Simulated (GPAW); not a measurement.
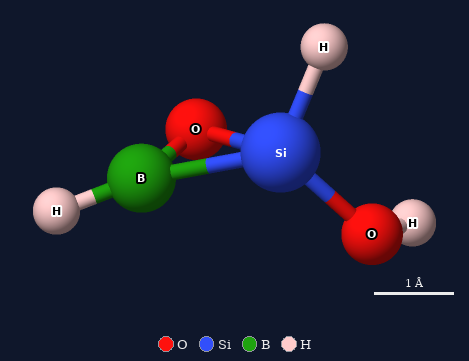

Fig. 1: The structure as given in the input (ball-and-stick view, seen at a tilt).

**Calculation of the molecule and its ions of BSiH₃O₂ (part 1 of 3)**

System: BSiH₃O₂, SMILES O[SiH]1BO1.
Method: SVWN5/dzp, scalar-relativistic datasets (GPAW 26.7.0).

The geometry comes from this level: GFN2-xTB.

### Log
```
__  _  _
 | _ |_)|_||  |
 |__||  | ||/\| - 26.7.0

units:  Angstrom and eV
cores:  1
OpenMP: False

Versions:
  Python: 3.12.14
  ASE:    3.29.0
  Numpy:  2.5.5
  Scipy:  1.18.1
  Libxc:  7.0.0

        _gpaw.cpython-312-x86_64-linux-gnu.so

Input parameters:
  mode=LCAO(),
  basis={'default': 'dzp'},
  charge=0.0,
  convergence={'density': 0.01, 'eigenstates': 0.0001, 'energy': 0.01},
  h=0.18,
  maxiter=100,
  nbands='150%',
  occupations=Occupations(name='fermi-dirac', width=0.0, fixmagmom=False),
  symmetry=Symmetry(point_group=False, time_reversal=False),
  xc=XC(name='LDA_X+LDA_C_VWN')
         .----------------------------------.
        /|                                  |
       / |                                  |
      /  |                                  |
     /   |                                  |
    /    |                                  |
   /     |                                  |
  /      |                                  |
 *       |                                  |
 |       |                                  |
 |       |             H                    |
 |       |                                  |
 |       |            OSiB                  |
 |       |        H  O    H                 |
 |       |                                  |
 |       |                                  |
 |       .----------------------------------.
 |      /                                  /
 |     /                                  /
 |    /                                  /
 |   /                                  /
 |  /                                  /
 | /                                  /
 |/                                  /
 *----------------------------------*

Atoms  # Å, Bohr magnetons
|   | symbol |        x |        y |        z |    initial magnetic moments |
|---|--------|----------|----------|----------|-----------------------------|
| 0 |      O | 6.173550 | 7.858200 | 5.288000 | ( 0.0000,  0.0000,  0.0000) |
| 1 |     Si | 7.280750 | 7.660500 | 6.462400 | ( 0.0000,  0.0000,  0.0000) |
| 2 |      B | 8.261750 | 6.048500 | 6.497700 | ( 0.0000,  0.0000,  0.0000) |
| 3 |      O | 7.099250 | 5.914900 | 7.071000 | ( 0.0000,  0.0000,  0.0000) |
| 4 |      H | 5.257150 | 7.609000 | 5.414200 | ( 0.0000,  0.0000,  0.0000) |
| 5 |      H | 6.848250 | 8.347300 | 7.672000 | ( 0.0000,  0.0000,  0.0000) |
| 6 |      H | 9.142850 | 5.332700 | 6.268000 | ( 0.0000,  0.0000,  0.0000) |

Unit cell  # Å
| periodic |         x |         y |         z |   lengths |    angles |
|----------|-----------|-----------|-----------|-----------|-----------|
|       no | 14.400000 |  0.000000 |  0.000000 | 14.400000 | 90.000000 |
|       no |  0.000000 | 13.680000 |  0.000000 | 13.680000 | 90.000000 |
|       no |  0.000000 |  0.000000 | 12.960000 | 12.960000 | 90.000000 |

Number of symmetries: 1
Symmetry operations  # r_c * U_cc + t_c -> r_c
|   | kind |            matrix            |
|---|------|------------------------------|
| 0 |  E   |  1, 0, 0,  0, 1, 0,  0, 0, 1 |

BZ-sampling:
  Number of BZ points: 1
  Number of IBZ points: 1

  Monkhorst-Pack size: [1, 1, 1]
  Monkhorst-Pack shift: [0, 0, 0]

K-points  # in reciprocal-cell coordinates
|   |                                coordinates |     weight |
|---|--------------------------------------------|------------|
| 0 | (  0.00000000,   0.00000000,   0.00000000) | 1.00000000 |

basis functions: 67
Spin-components: 1 (collinear spins)
Bands:           17
Projectors:      29
Spin-degeneracy: 2
Datatype:        <class 'float'>

  Storage: CPU
  Wave functions: 9_112 bytes (9_112 per core)

Parallelization:
  kpt:    1
  domain: 1
  band:   1

Density:
  Valence electrons: 22.0
  Components: 1
  Grid points: [80 76 72]
  Charge: 0.0  # |e|

Potential:
  Grid points: [80 76 72]

species:
  O:
    name:    Oxygen
    Z:       8.0
    valence: 6
    core:    2
    charge:  0.0  # [|e|]
    file:    O.LDA_X+LDA_C_VWN
    compensation charges:
      type: gauss
      rc: 0.21  # [Å]
      lmax: 2
    cutoffs:
      filter: 1.17  # [Å]
      core: 0.83  # [Å]
    projectors
    | kind |    occ | energy [eV] | rcut [Å] |
    |------|--------|-------------|----------|
    |   2s |  2.000 |     -23.756 |    0.688 |
    |   2p |  4.000 |      -9.199 |    0.598 |
    |    s |        |       3.456 |    0.688 |
    |    p |        |      18.013 |    0.598 |
    |    d |        |       0.000 |    0.619 |

    LCAO basis set for O:
      Name: dzp
      File: O.dzp.basis.gz
      Number of radial functions: 5
      Number of spherical harmonics: 13
        l=0, rc=4.3438 Bohr: 2s-sz confined orbital
        l=1, rc=5.3906 Bohr: 2p-sz confined orbital
        l=0, rc=2.2969 Bohr: 2s-dz split-valence wave
        l=1, rc=2.8906 Bohr: 2p-dz split-valence wave
        l=2, rc=5.3906 Bohr: d-type Gaussian polarization
      Number of RI-basis functions 0

  Si:
    name:    Silicon
    Z:       14.0
    valence: 4
    core:    10
    charge:  0.0  # [|e|]
    file:    Si.LDA_X+LDA_C_VWN
    compensation charges:
      type: gauss
      rc: 0.33  # [Å]
      lmax: 2
    cutoffs:
      filter: 1.86  # [Å]
      core: 2.06  # [Å]
    projectors
    | kind |    occ | energy [eV] | rcut [Å] |
    |------|--------|-------------|----------|
    |   3s |  2.000 |     -10.878 |    1.058 |
    |   3p |  2.000 |      -4.162 |    1.058 |
    |    s |        |      16.333 |    1.058 |
    |    p |        |      23.050 |    1.058 |
    |    d |        |       0.000 |    1.058 |

    LCAO basis set for Si:
      Name: dzp
      File: Si.dzp.basis.gz
      Number of radial functions: 5
      Number of spherical harmonics: 13
        l=0, rc=6.8594 Bohr: 3s-sz confined orbital
        l=1, rc=9.0625 Bohr: 3p-sz confined orbital
        l=0, rc=3.8906 Bohr: 3s-dz split-valence wave
        l=1, rc=5.2344 Bohr: 3p-dz split-valence wave
        l=2, rc=9.0625 Bohr: d-type Gaussian polarization
      Number of RI-basis functions 0

  B:
    name:    Boron
    Z:       5.0
    valence: 3
    core:    2
    charge:  0.0  # [|e|]
    file:    B.LDA_X+LDA_C_VWN
    compensation charges:
      type: gauss
      rc: 0.20  # [Å]
      lmax: 2
    cutoffs:
      filter: 1.14  # [Å]
      core: 1.42  # [Å]
    projectors
    | kind |    occ | energy [eV] | rcut [Å] |
    |------|--------|-------------|----------|
    |   2s |  2.000 |      -9.384 |    0.635 |
    |   2p |  1.000 |      -3.714 |    0.635 |
    |    s |        |      17.828 |    0.635 |
    |    p |        |      23.498 |    0.635 |
    |    d |        |       0.000 |    0.635 |

    LCAO basis set for B:
      Name: dzp
      File: B.dzp.basis.gz
      Number of radial functions: 5
      Number of spherical harmonics: 13
        l=0, rc=6.6719 Bohr: 2s-sz confined orbital
        l=1, rc=8.2188 Bohr: 2p-sz confined orbital
        l=0, rc=3.7500 Bohr: 2s-dz split-valence wave
        l=1, rc=4.6094 Bohr: 2p-dz split-valence wave
        l=2, rc=8.2188 Bohr: d-type Gaussian polarization
      Number of RI-basis functions 0

  H:
    name:    Hydrogen
    Z:       1.0
    valence: 1
    core:    0
    charge:  0.0  # [|e|]
    file:    H.LDA_X+LDA_C_VWN
    compensation charges:
      type: gauss
      rc: 0.15  # [Å]
      lmax: 2
    cutoffs:
      filter: 0.85  # [Å]
      core: 0.53  # [Å]
    projectors
    | kind |    occ | energy [eV] | rcut [Å] |
    |------|--------|-------------|----------|
    |   1s |  1.000 |      -6.354 |    0.476 |
    |    s |        |      20.858 |    0.476 |
    |    p |        |       0.000 |    0.476 |

    LCAO basis set for H:
      Name: dzp
      File: H.dzp.basis.gz
      Number of radial functions: 3
      Number of spherical harmonics: 5
        l=0, rc=6.4219 Bohr: 1s-sz confined orbital
        l=0, rc=3.6094 Bohr: 1s-dz split-valence wave
        l=1, rc=6.4219 Bohr: p-type Gaussian polarization
      Number of RI-basis functions 0

Reference energy: -12613.814623  # eV

eigensolver:
  <gpaw.new.lcao.eigensolver.LCAOEigensolver object at 0x7b2b6a53eba0>
density mixing:
  MSR1-Mixer
  Pratt-step length: 0.05
  Maximum mixing coefficient: 0.75
  Old densities: 10
  SVD Regularization: 0.005
  Good broyden scale: 1.0
  Trust region scale: 1.0
  Backstep threshold: 4.0
  History deletion threshold: 6.0
  Fourier metric: weight=20.0, sigma=0.015

occupation numbers:
  # Zero width

FastPoissonSolver using
    Stencil: 6*3+1=19 point O(h^6) finite-difference Laplacian
    FFT axes: []
    FST axes: [np.int64(2), np.int64(1), np.int64(0)]

xc functional:
  name: None
interpolation: tri-quintic # 5. degree polynomial

         .----------------------------------.
        /|                                  |
       / |                                  |
      /  |                                  |
     /   |                                  |
    /    |                                  |
   /     |                                  |
  /      |                                  |
 *       |                                  |
 |       |                                  |
 |       |             H                    |
 |       |                                  |
 |       |            OSiB                  |
 |       |        H  O    H                 |
 |       |                                  |
 |       |                                  |
 |       .----------------------------------.
 |      /                                  /
 |     /                                  /
 |    /                                  /
 |   /                                  /
 |  /                                  /
 | /                                  /
 |/                                  /
 *----------------------------------*

Atoms  # Å, Bohr magnetons
|   | symbol |        x |        y |        z |    initial magnetic moments |
|---|--------|----------|----------|----------|-----------------------------|
| 0 |      O | 6.173550 | 7.858200 | 5.288000 | ( 0.0000,  0.0000,  0.0000) |
| 1 |     Si | 7.280750 | 7.660500 | 6.462400 | ( 0.0000,  0.0000,  0.0000) |
| 2 |      B | 8.261750 | 6.048500 | 6.497700 | ( 0.0000,  0.0000,  0.0000) |
| 3 |      O | 7.099250 | 5.914900 | 7.071000 | ( 0.0000,  0.0000,  0.0000) |
| 4 |      H | 5.257150 | 7.609000 | 5.414200 | ( 0.0000,  0.0000,  0.0000) |
| 5 |      H | 6.848250 | 8.347300 | 7.672000 | ( 0.0000,  0.0000,  0.0000) |
| 6 |      H | 9.142850 | 5.332700 | 6.268000 | ( 0.0000,  0.0000,  0.0000) |

Unit cell  # Å
| periodic |         x |         y |         z |   lengths |    angles |
|----------|-----------|-----------|-----------|-----------|-----------|
|       no | 14.400000 |  0.000000 |  0.000000 | 14.400000 | 90.000000 |
|       no |  0.000000 | 13.680000 |  0.000000 | 13.680000 | 90.000000 |
|       no |  0.000000 |  0.000000 | 12.960000 | 12.960000 | 90.000000 |

Number of symmetries: 1
Symmetry operations  # r_c * U_cc + t_c -> r_c
|   | kind |            matrix            |
|---|------|------------------------------|
| 0 |  E   |  1, 0, 0,  0, 1, 0,  0, 0, 1 |

BZ-sampling:
  Number of BZ points: 1
  Number of IBZ points: 1

  Monkhorst-Pack size: [1, 1, 1]
  Monkhorst-Pack shift: [0, 0, 0]

K-points  # in reciprocal-cell coordinates
|   |                                coordinates |     weight |
|---|--------------------------------------------|------------|
| 0 | (  0.00000000,   0.00000000,   0.00000000) | 1.00000000 |

basis functions: 67
Spin-components: 1 (collinear spins)
Bands:           17
Projectors:      29
Spin-degeneracy: 2
Datatype:        <class 'float'>

  Storage: CPU
  Wave functions: 9_112 bytes (9_112 per core)

Parallelization:
  kpt:    1
  domain: 1
  band:   1

Density:
  Valence electrons: 22.0
  Components: 1
  Grid points: [80 76 72]
  Charge: 0.0  # |e|

Potential:
  Grid points: [80 76 72]

species:
  O:
    name:    Oxygen
    Z:       8.0
    valence: 6
    core:    2
    charge:  0.0  # [|e|]
    file:    O.LDA_X+LDA_C_VWN
    compensation charges:
      type: gauss
      rc: 0.21  # [Å]
      lmax: 2
    cutoffs:
      filter: 1.17  # [Å]
      core: 0.83  # [Å]
    projectors
    | kind |    occ | energy [eV] | rcut [Å] |
    |------|--------|-------------|----------|
    |   2s |  2.000 |     -23.756 |    0.688 |
    |   2p |  4.000 |      -9.199 |    0.598 |
    |    s |        |       3.456 |    0.688 |
    |    p |        |      18.013 |    0.598 |
    |    d |        |       0.000 |    0.619 |

    LCAO basis set for O:
      Name: dzp
      File: O.dzp.basis.gz
      Number of radial functions: 5
      Number of spherical harmonics: 13
        l=0, rc=4.3438 Bohr: 2s-sz confined orbital
        l=1, rc=5.3906 Bohr: 2p-sz confined orbital
        l=0, rc=2.2969 Bohr: 2s-dz split-valence wave
        l=1, rc=2.8906 Bohr: 2p-dz split-valence wave
        l=2, rc=5.3906 Bohr: d-type Gaussian polarization
      Number of RI-basis functions 0

  Si:
    name:    Silicon
    Z:       14.0
    valence: 4
    core:    10
    charge:  0.0  # [|e|]
    file:    Si.LDA_X+LDA_C_VWN
    compensation charges:
      type: gauss
      rc: 0.33  # [Å]
      lmax: 2
    cutoffs:
      filter: 1.86  # [Å]
      core: 2.06  # [Å]
    projectors
    | kind |    occ | energy [eV] | rcut [Å] |
    |------|--------|-------------|----------|
    |   3s |  2.000 |     -10.878 |    1.058 |
    |   3p |  2.000 |      -4.162 |    1.058 |
    |    s |        |      16.333 |    1.058 |
    |    p |        |      23.050 |    1.058 |
    |    d |        |       0.000 |    1.058 |

    LCAO basis set for Si:
      Name: dzp
      File: Si.dzp.basis.gz
      Number of radial functions: 5
      Number of spherical harmonics: 13
        l=0, rc=6.8594 Bohr: 3s-sz confined orbital
        l=1, rc=9.0625 Bohr: 3p-sz confined orbital
        l=0, rc=3.8906 Bohr: 3s-dz split-valence wave
        l=1, rc=5.2344 Bohr: 3p-dz split-valence wave
        l=2, rc=9.0625 Bohr: d-type Gaussian polarization
      Number of RI-basis functions 0

  B:
    name:    Boron
    Z:       5.0
    valence: 3
    core:    2
    charge:  0.0  # [|e|]
    file:    B.LDA_X+LDA_C_VWN
    compensation charges:
      type: gauss
      rc: 0.20  # [Å]
      lmax: 2
    cutoffs:
      filter: 1.14  # [Å]
      core: 1.42  # [Å]
    projectors
    | kind |    occ | energy [eV] | rcut [Å] |
    |------|--------|-------------|----------|
    |   2s |  2.000 |      -9.384 |    0.635 |
    |   2p |  1.000 |      -3.714 |    0.635 |
    |    s |        |      17.828 |    0.635 |
    |    p |        |      23.498 |    0.635 |
    |    d |        |       0.000 |    0.635 |

    LCAO basis set for B:
      Name: dzp
      File: B.dzp.basis.gz
      Number of radial functions: 5
      Number of spherical harmonics: 13
        l=0, rc=6.6719 Bohr: 2s-sz confined orbital
        l=1, rc=8.2188 Bohr: 2p-sz confined orbital
        l=0, rc=3.7500 Bohr: 2s-dz split-valence wave
        l=1, rc=4.6094 Bohr: 2p-dz split-valence wave
        l=2, rc=8.2188 Bohr: d-type Gaussian polarization
      Number of RI-basis functions 0

  H:
    name:    Hydrogen
    Z:       1.0
    valence: 1
    core:    0
    charge:  0.0  # [|e|]
    file:    H.LDA_X+LDA_C_VWN
    compensation charges:
      type: gauss
      rc: 0.15  # [Å]
      lmax: 2
    cutoffs:
      filter: 0.85  # [Å]
      core: 0.53  # [Å]
    projectors
    | kind |    occ | energy [eV] | rcut [Å] |
    |------|--------|-------------|----------|
    |   1s |  1.000 |      -6.354 |    0.476 |
    |    s |        |      20.858 |    0.476 |
    |    p |        |       0.000 |    0.476 |

    LCAO basis set for H:
      Name: dzp
      File: H.dzp.basis.gz
      Number of radial functions: 3
      Number of spherical harmonics: 5
        l=0, rc=6.4219 Bohr: 1s-sz confined orbital
        l=0, rc=3.6094 Bohr: 1s-dz split-valence wave
        l=1, rc=6.4219 Bohr: p-type Gaussian polarization
      Number of RI-basis functions 0

Reference energy: -12613.814623  # eV

eigensolver:
  <gpaw.new.lcao.eigensolver.LCAOEigensolver object at 0x7b2b610b7e90>
density mixing:
  MSR1-Mixer
  Pratt-step length: 0.05
  Maximum mixing coefficient: 0.75
  Old densities: 10
  SVD Regularization: 0.005
  Good broyden scale: 1.0
  Trust region scale: 1.0
  Backstep threshold: 4.0
  History deletion threshold: 6.0
  Fourier metric: weight=20.0, sigma=0.015

occupation numbers:
  # Zero width

FastPoissonSolver using
    Stencil: 6*3+1=19 point O(h^6) finite-difference Laplacian
    FFT axes: []
    FST axes: [np.int64(2), np.int64(1), np.int64(0)]

xc functional:
  name: None
interpolation: tri-quintic # 5. degree polynomial

Initialization done in: 8.295 s

convergence criteria:
- Maximum integral of absolute [dens]ity change: 0.01 electrons / valence electron
- Maximum integral of absolute [eigenst]ate change: 0.0001 eV^2 / valence electron
- Maximum [total energy] change in last 3 cyles: 0.01 eV / valence electron
maximum number of iterations: 100

SCF iterations
|iter     |     time |      energy | eigst |  dens |
|---------|----------|-------------|-------|-------|
|iter:   1| 00:00:09 |  -38.900664 |      c|       |
|iter:   2| 00:00:10 |  -38.419290 |      c| -0.74 |
|iter:   3| 00:00:11 |  -36.722442 |      c| -0.78 |
|iter:   4| 00:00:11 |  -36.663962 |      c| -1.34 |
|iter:   5| 00:00:12 |  -36.654731c|      c| -1.78 |
|iter:   6| 00:00:13 |  -36.652756c|      c| -2.25c|

Converged in 6 steps
SCF loop duration: 4.454 s (0.742 s/step)
Energy contributions relative to reference atoms: (reference = -12613.814623)

Energy contributions:
  Kinetic:          41.111187
  Coulomb:         -39.551768
  Zero:              0.651008
  External:          0.000000
  Xc:              -38.863184
  Entropy:           0.000000
  Spinorbit:         0.000000
  ----------------------------
  Free energy:     -36.652756
  Extrapolated:    -36.652756

dipole moment: (-0.133437, 0.144794, 0.005226)  # |e|*Ang

Fermi level: -3.894
Eigenvalues  # (at kpt = [0.000, 0.000, 0.000])
| band index |      eig [eV] | occ [0-2] |
|------------|---------------|-----------|
|          0 |       -25.532 |     2.000 |
|        ... |               |           |
|          3 |       -12.046 |     2.000 |
|          4 |       -11.831 |     2.000 |
|          5 |       -10.422 |     2.000 |
|          6 |        -9.856 |     2.000 |
|          7 |        -9.172 |     2.000 |
|          8 |        -8.421 |     2.000 |
|          9 |        -7.766 |     2.000 |
|         10 |        -5.929 |     2.000 |
|         11 |        -1.858 |     0.000 |
|         12 |        -1.650 |     0.000 |
|         13 |         0.696 |     0.000 |
|         14 |         1.469 |     0.000 |
|         15 |         2.670 |     0.000 |
|         16 |         3.830 |     0.000 |
```

Timing: the GPAW run behind this (7 atoms in its input) took 31 s on one thread of Intel Xeon 6975P-C (Granite Rapids). The host was shared, so the time is rough.
